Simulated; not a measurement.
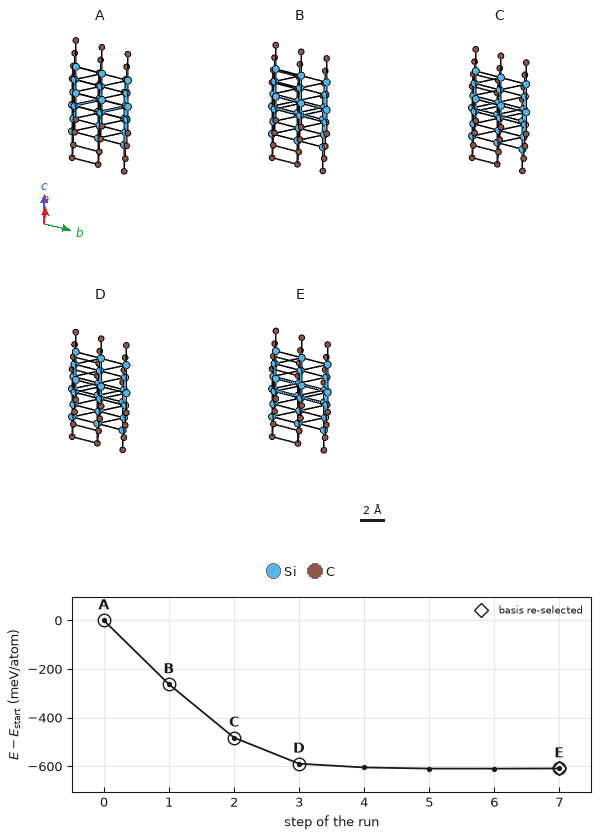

Frames of a relaxation of a crystal of Si2C (a generated structure, set up in P6/mmm) (coarse preliminary run), marked on the history of the run. Style: ball-and-stick. Shown: the cell of the calculation, repeated 3 × 2 × 1 with one cell outlined, from a free direction.

Level of theory: DFT PBE, scalar-relativistic, plane waves, PAW.

The input:
```yaml
crystal:
  lattice:
    - [2.60655671, 0.0, 0.0]
    - [-1.30327836, 2.25734433, 0.0]
    - [0.0, 0.0, 7.34312483]
  atoms:
    - { symbol: Si, position: [0.0, 0.0, 0.33333333] }
    - { symbol: Si, position: [0.0, 0.0, 0.66666667] }
    - { symbol: C, position: [0.0, 0.0, 0.0] }
basis:
  ecutwfc: 420
kpoints:
  mp_grid: { grid: [6, 6, 4] }
hamiltonian:
  xc: pbe
scf:
  occupations: { method: gaussian, width: 0.1 }
  lower_state_search: "off"
output:
  forces: true
  stress: true
  eigenvalues: true
relax:
  adjacent_minimum: "off"
  f_tol: 0.04
  max_steps: 70
  cell: { stress_tol: 0.4 }
```

Run as
```bash
dft run input.yaml --threads 1 --pin off --max-ram 2560MiB --backend cpu --events-out ev --progress --plain --runs-dir out
```

Q: Describe the path.

A: Over 6 accepted moves (7 points after the start) the energy falls by 609 meV per atom. Largest force component: 2.1 eV/Å at the start, 0.0046 eV/Å at the end. Pressure: −12.59 GPa at the start and −0.07 GPa at the end. At 1 point the geometry stayed and the basis and grid were re-selected for the new cell (energy shift of 0.7 meV per atom at most each time). The largest moves relative to the cell, 0.24 Å, are those of Si1 and Si2. Si1 goes along −c. C stays in place. Cell: a = b 2.607 → 2.594 Å (−0.5 %), c 7.343 → 6.293 Å (−14.3 %). Volume −15.1 %. Near-neighbour distances that change, for instance: Si1–C3 2.448 → 1.860 Å, Si1–Si2 2.448 → 2.573 Å, Si1–Si1 2.607 → 2.594 Å. The space group stays P6/mmm (No. 191). Cost: 8.4 s on 1 thread of Arm Neoverse V1 (shared host), peak memory 0.28 GiB. Energy changes below include the shifts from bases selected anew. From step 0 to 1: Si atoms move most (0.12 Å), volume −9.3 %, energy −263 meV per atom. From step 1 to 2: Si atoms move most (0.09 Å), volume −6.6 %, energy −219 meV per atom. From step 2 to 3: Si atoms move most (0.07 Å), volume −4.7 %, energy −107 meV per atom. From step 3 to 7: Si atoms move most (0.02 Å), volume +5.2 %, energy −19.6 meV per atom.

```
step  E − E(0), meV/atom  largest force component, eV/Å  pressure, GPa  volume, Å³/atom                      note
   0                0.00                         2.0962         -12.59           14.402                          
   1             -262.52                         1.5262         -10.63           13.063                          
   2             -481.92                         1.4919          -4.23           12.195                          
   3             -589.06                         0.6106           8.50           11.619                          
   4             -604.47                         0.1165          -3.87           12.599                          
   5             -609.08                         0.0457          -0.56           12.286                          
   6             -609.30                         0.0050           0.01           12.222                          
   7             -608.63                         0.0046          -0.07           12.222  same geometry, new basis
```

Limits of the set-up: the k-point mesh may be coarse for a cell with partly filled bands.
